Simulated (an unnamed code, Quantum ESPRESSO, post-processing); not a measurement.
# Ballistic transmission: B chain with one bond drawn out by 1.0 Å, part 5 of 5

Aim: the zero-bias transmission with pwcond for this junction: B chain with one bond drawn out by 1.0 Å.

Quantum ESPRESSO 7.5; plane-wave DFT, PBE, GBRV ultrasoft pseudopotentials; cross-check by the unnamed code with PAW datasets.

So far. Step 2 (Self-consistent run): The run needed 29 iterations to bring the estimated error under 1e-07 Ry; the largest force on any atom, held or free, is 3.41 eV/Å. Step 3 (The open system): At no point does T exceed the number of channels. That doesn't clear the run: at some energies its lead has fewer channels than the second code's.

**6. Cross-check with the unnamed code**

A second code with its own PAW datasets, on the same atoms.

Level of this step: plane-wave DFT, PBE, unnamed-code PAW (unnamed code).

Input file input.yaml:

```yaml
crystal:
  lattice:
    - [7.5, 0.0, 0.0]
    - [0.0, 7.5, 0.0]
    - [0.0, 0.0, 19.6]
  atoms:
    - { symbol: B, position: [0.5, 0.5, 0.0] }
    - { symbol: B, position: [0.5, 0.5, 0.0790816327] }
    - { symbol: B, position: [0.5, 0.5, 0.1581632653] }
    - { symbol: B, position: [0.5, 0.5, 0.237244898] }
    - { symbol: B, position: [0.5, 0.5, 0.3163265306] }
    - { symbol: B, position: [0.5, 0.5, 0.3954081633] }
    - { symbol: B, position: [0.5, 0.5, 0.5255102041] }
    - { symbol: B, position: [0.5, 0.5, 0.6045918367] }
    - { symbol: B, position: [0.5, 0.5, 0.6836734694] }
    - { symbol: B, position: [0.5, 0.5, 0.762755102] }
    - { symbol: B, position: [0.5, 0.5, 0.8418367347] }
    - { symbol: B, position: [0.5, 0.5, 0.9209183673] }
kpoints:
  mp_grid: { grid: [1, 1, 4] }
hamiltonian:
  xc: pbe
scf:
  occupations: { method: fermi_dirac, width: 0.1 }
  convergence: { dr2_threshold: 1.0e-08 }
output:
  transmission:
    leads: [[0, 1]]
    e_range: [-2.0, 2.0]
    de: 0.05
    kmesh: [1, 1]
    reduced_basis: true
  write_potential: true
  write_density: true
  volumetric_format: npy
```

Command:

```sh
> dft run input.yaml --threads 2 --pin off --max-ram 4096MiB --backend cpu --events-out ev --progress --plain --runs-dir out
```

Numbers of over 12 decimals in the logs are rounded to 6 here.

Log:

```text
Engine: dft, aarch64-unknown-linux-gnu
Pseudopotentials: kind: paw
Pseudopotential: B, paw, valence charge 3, recommended cutoff 420 eV (normal), B.paw
Functional definition: PBE
  parameter kappa = 0.804
  parameter beta = 0.066725
  exchange = pbe_x(kappa = kappa, mu = beta*pi^2/3)
  correlation = pbe_c(beta = beta)
Crystal: 12 atoms, lattice volume = 1102.500 Å³
Basis set: ecut = 420 eV, 21569 PW (Γ)
Bands: 30, of which v1, the nominal top of the filled ones, is band 18 counted from 1 (17 counted from 0)
Symmetry: 16 space group operations
Space group: P4/mmm (ITA 123), of the structure as read, at distance tolerance 1.0e-4 Å
k-points: 3 of 4
Non-local potential: B, projectors of the file, l = 0: 2, l = 1: 2, l = 2: 1
PAW form: soft (Blöchl's): semilocal exchange-correlation on the pseudo side does not see the compensation charge
PAW one-centre angular grid: B, 110 points (default); XC on 64 Gauss nodes
Initial density: superposition of atomic densities (neutral atoms: chi_scale 0, normalization atom), corrected by the library's trained network
Initial wavefunctions: pseudopotential atomic-orbital guess
Functional: x = pbe(κ = 0.804, μ = 0.219515), c = pbe(β = 0.066725)
SCF iter   1: F=—  HF=-1847.249504 eV  |F-HF|=—  |Δ(HF+E_count)|=         —  Δρ=5.67e-3  dr2=1.44e0  ethr=1.77e-3  ⟨swp⟩=16.3  Hψ=669  notcnv=0
preconditioner: auto → LDOS  [insulator: Δε(μ)=0.433 eV  Ē_g=6.435 eV  σ=0.100 eV  W_gap=0.79  n_scr=72 (ndim 8)  ℏωp=6.7 eV  f_vac=0.662  D(μ)=4.23/eV (n_scr^D=4)  ε∞_Penn≈2.1  β→1.0]
SCF iter   2: F=—  HF=-1847.221260 eV  |F-HF|=—  |Δ(HF+E_count)|=   2.82e-2  Δρ=4.76e-3  dr2=1.19e0  ethr=1.77e-3  ⟨swp⟩=3.0  Hψ=209  notcnv=0  defer=3
SCF iter   3: F=—  HF=-1847.100769 eV  |F-HF|=—  |Δ(HF+E_count)|=   1.20e-1  Δρ=3.92e-4  dr2=6.70e-3  ethr=1.77e-3  ⟨swp⟩=3.3  Hψ=140  notcnv=0  defer=3
SCF iter   4: F=—  HF=-1847.101073 eV  |F-HF|=—  |Δ(HF+E_count)|=   3.04e-4  Δρ=1.61e-4  dr2=8.30e-4  ethr=1.86e-5  ⟨swp⟩=2.0  Hψ=144  notcnv=0  defer=3
SCF iter   5: F=—  HF=-1847.101108 eV  |F-HF|=—  |Δ(HF+E_count)|=   3.45e-5  Δρ=6.20e-5  dr2=1.75e-4  ethr=2.31e-6  ⟨swp⟩=2.3  Hψ=127  notcnv=0  defer=3
SCF iter   6: F=—  HF=-1847.101100 eV  |F-HF|=—  |Δ(HF+E_count)|=   8.04e-6  Δρ=1.78e-5  dr2=9.45e-6  ethr=4.85e-7  ⟨swp⟩=1.0  Hψ=87  notcnv=0  defer=3
SCF iter   7: F=—  HF=-1847.100981 eV  |F-HF|=—  |Δ(HF+E_count)|=   1.19e-4  Δρ=4.48e-6  dr2=3.84e-7  ethr=2.63e-8  ⟨swp⟩=2.3  Hψ=126  notcnv=0  defer=3
SCF iter   8: F=—  HF=-1847.100981 eV  |F-HF|=—  |Δ(HF+E_count)|=   1.40e-7  Δρ=1.16e-6  dr2=3.43e-8  ethr=1.07e-9  ⟨swp⟩=2.0  Hψ=132  notcnv=0  defer=3
SCF iter   9: F=-1847.100981 eV  HF=-1847.100981 eV  |F-HF|=9.99e-10  |Δ(HF+E_count)|=   6.48e-9  Δρ=3.01e-7  dr2=2.02e-9  ethr=2.78e-11  ⟨swp⟩=12.3  Hψ=308  notcnv=0
SCF 1 converged in 9 iterations: F = -1847.100981 eV  dr2 = 2.02e-9
  greatest PAW one-centre occupation: 0.599 electrons in one spin orbital (limit 2), on the B atom at site 9 (counted from 0), in its partial waves of l = 0
transmission: 25 of 150 steps passed
transmission: 50 of 150 steps passed
[...]
transmission: 150 of 150 steps passed
WARN: The output density's exchange-correlation potential varies sharply where the density is thin. Do not read a vacuum level from v_tot or v_xc, or from such a field of the output density. On a cell that repeats whose density bears no net charge and no dipole along the vacuum's axis use v_es (v_loc + v_h of the components); under efield.dipole_correction with no amplitude use v_es + v_field, which holds any externa [...]
SCF converged after 9 iterations
Free energy (F): -1847.100981 eV
Harris-Foulkes:  -1847.100981 eV  (|F-HF|=9.99e-10)
Internal energy: -1846.867581 eV  (E = F + TS)
E sigma→0 (E₀):  -1846.984281 eV
Entropy (-TS):   -0.233400 eV (-19.450 meV/atom)
Fermi energy:    -4.519411 eV
--- Per-component energies (eV) ---
  E_band       = -302.376570
  E_kinetic    = 512.774569
  E_local      = -2168.183525  (includes V_loc(G=0)·N_el)
  E_nonlocal   = 161.966176
  E_hartree    = 817.077821
  E_xc         = -351.007828
  E_vxc        = -409.959796  (∫ρ·V_xc dr)
  E_paw        = -943.971633  (= ΣΔE_a)
  E_vpaw       = -33.129177  (= ΣTr[D̂ρ^β])
  E_aug_tail   = -0.000030  (compensation charges beyond the density's cutoff)
  E_ewald      = 124.476868
  E_smearing   = -0.233400  (= −TS)
  E_closure    = -0.000000  (closes the sum)
  Σ components = -1847.100981   (vs F -1847.100981, Δ=0.00e0)
--- Band table (eV) ---
  k-point 0: bands = [... 14 lower, -5.1213, -5.1213, -4.8535, -4.8535, -4.1411, -4.1411, -3.6131, -3.6131, ... 8 higher]
  k-point 1: bands = [... 14 lower, -5.1681, -5.1681, -4.7706, -4.7706, -4.2606, -4.2606, -3.4764, -3.4764, ... 8 higher]
  k-point 2: bands = [... 14 lower, -5.2073, -5.2073, -4.6714, -4.6714, -4.3861, -4.3861, -3.3369, -3.3369, ... 8 higher]
--- Transmission ---
  basis      : 497 plane waves across, 25 finite elements along
  points     : 1, standing for a mesh of 1 x 1
  energies   : 81 from -2.000000 to 2.000000 eV about the Fermi level, 0.050000 eV apart; the leads are filled to 0.000000 eV, and channels, transmission and decay are at 0.000000 eV
  crystal 0  : B1, at the sites [0, 1], period 1.5500 Å, over 18.60 Å; its Hamiltonian steps by up to 106.9 meV: too much for a lead, lay more layers or, if its atoms are ordered, name the step of that order
    offset         : up to 0.0000 Å between an atom of the period and one for which it stands
    channels       : 2.000000e0 a spin
    conductance    : none, the energies end too early or step too widely for 300 K: set another output.transmission.e_range or a lower de, or, where they end at an eighth of basis.ecutwfc, a higher one
  junction   : crystal 0 to crystal 0, -0.20 to 17.85 Å
    transmission   : 8.299021e-1 a spin
    error estimate : 1.077560e-4 a spin from the reduction of the transverse basis, at the most 1.507060e-4 at -0.850000 eV
    conductance    : none, the energies end too early or step too widely for 300 K: set another output.transmission.e_range or a lower de, or, where they end at an eighth of basis.ecutwfc, a higher one
```

Run time: 23 s. Hardware: 2 threads of Arm Neoverse V1, shared host; peak memory 0.99 GiB.

Numbers from this step:

| Quantity | Value |
| --- | --- |
| free energy | -1847.1010 eV |
| energy at zero smearing | -1846.9843 eV |
| smearing term TS | 0.2334 eV |
| Fermi energy | -4.519 eV |
| symmetry operations | 16 |
| transmission at the Fermi level, one spin | 0.8299 |
| step of the lead's Hamiltonian over a period | 106.9 meV |

Per spin. The transmission by energy, zero at the Fermi level:

```tsv
energy (eV)	transmission
-2.0000	0
-1.7500	0
-1.5000	0
-1.2500	0
-1.0000	0
-0.8500	0.345
-0.7500	0.194
-0.5000	0.418
-0.2500	0.803
-0.1000	0.866
0.0000	0.830
0.2500	0.653
0.5000	0.516
0.7500	0.448
1.0000	0.424
1.2500	0.424
1.5000	0.435
1.7500	0.450
2.0000	0.465
```

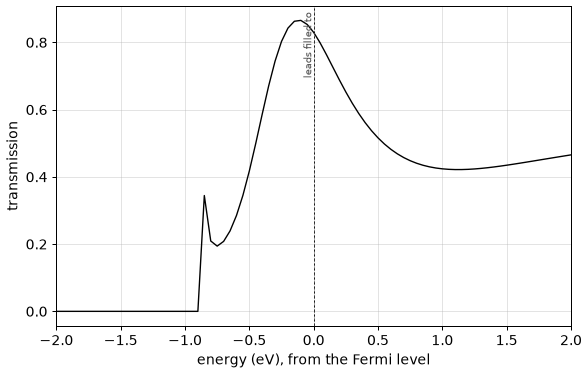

Transmission against energy.

Per spin. Open channels against energy, zero at the Fermi level:

```tsv
energy (eV)	open channels
-1.0000	0
-0.7500	2
-0.5000	2
-0.2500	2
0.0000	2
0.2500	2
0.5000	2
0.7500	2
1.0000	2
1.2500	2
1.5000	2
1.7500	2
2.0000	2
```

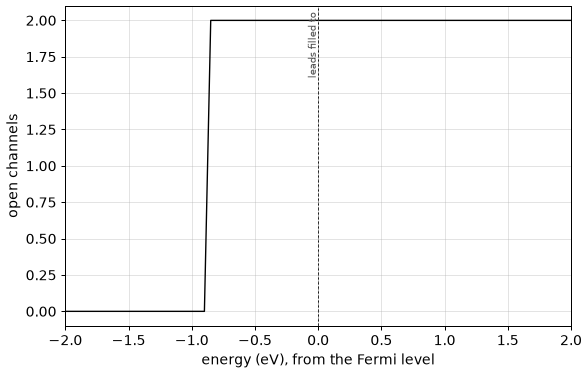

Open channels, plotted against energy.

The unnamed code finds T = 0.830 against pwcond's 0.893.

**7. All levels side by side**

All levels:

```tsv
step	T at the Fermi level (per spin)	conductance (G0)	r.m.s. T(E) from the first	CPU time of the step (s)	peak memory (GiB)
unnamed code	0.8299	-	0	45.33	0.989
pwcond	0.8934	0.8934	0.1347	-	-
pwcond, changed setting	0.8887	0.8887	0.1361	-	-
```

Per spin. Table of transmission by energy, zero at the Fermi level:

```tsv
energy (eV)	unnamed code	pwcond	pwcond, changed setting
-2.0000	0	0	0
-1.8000	0	0	0
-1.5000	0	0	0
-1.3000	0	0	0
-1.0000	0	0	0
-0.8000	0.209	0.0738	0.0685
-0.5000	0.418	0.361	0.358
-0.3000	0.744	0.530	0.524
-0.1000	0.866	0.783	0.777
0.0000	0.830	0.893	0.889
0.1000	0.763	0.944	0.943
0.2000	0.688	0.921	0.924
0.5000	0.516	0.652	0.657
0.7000	0.457	0	0
0.9000	0.430	0.483	0.486
1.0000	0.424	0.455	0.456
1.2000	0.422	0.428	0.429
1.5000	0.435	0.428	0.428
1.7000	0.447	0.441	0.441
2.0000	0.465	0.466	0.466
```

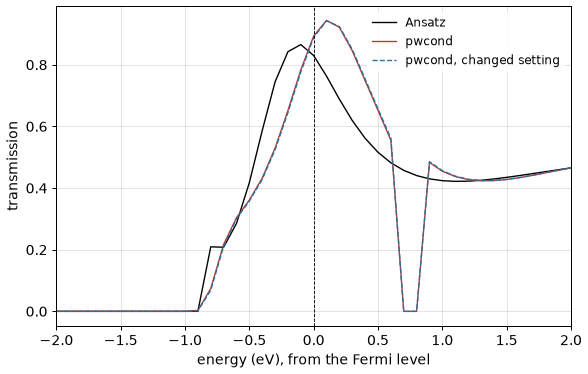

Transmission against energy.

**8. The arithmetic**

G = 0.893 × 77.48 µS = 69.2 µS a cell, a resistance of 14.4 kΩ.

**9. Results**

```yaml
conductance_from_t_at_the_fermi_level_a_cell: 0.893 G₀
lead_channels_per_spin: 2.00
the_same_conductance_by_dft: 0.830 G₀
```

In words: The junction conducts 0.893 G₀ a cell at the Fermi level (PBE, GBRV ultrasoft). At the Fermi level the junction passes 45 % of what the leads offer. At the Fermi level pwcond and the unnamed code differ by 7.6 %. The unnamed code finds a step of 107 meV across the lead's period inside the junction cell: the lead is too short to be bulk-like, which bears on both codes. Over -2 to 2 eV, T lies between 0 and 0.94 per spin. pwcond's lead, cut out of the junction cell, has fewer channels than the unnamed code's near 0.7 and 0.8 eV, so its T is in doubt there. The geometry is as built, not relaxed, and the leads are short.

[Logs are printed without paths, hosts, clocks, repeated set-up lines and the standing remarks that a program may print on its own settings, such as how far it seeks lower states.]

[Hosts, paths, dates, database ids (printed as entryN), source tags and the programs' standing remarks are cut or masked in the printed files.]

[Maps of the electrostatic potential energy from the unnamed code leave out the sawtooth potential of an applied field or a dipole correction, so their vacuum need not be flat; planar profiles and work functions include it.]
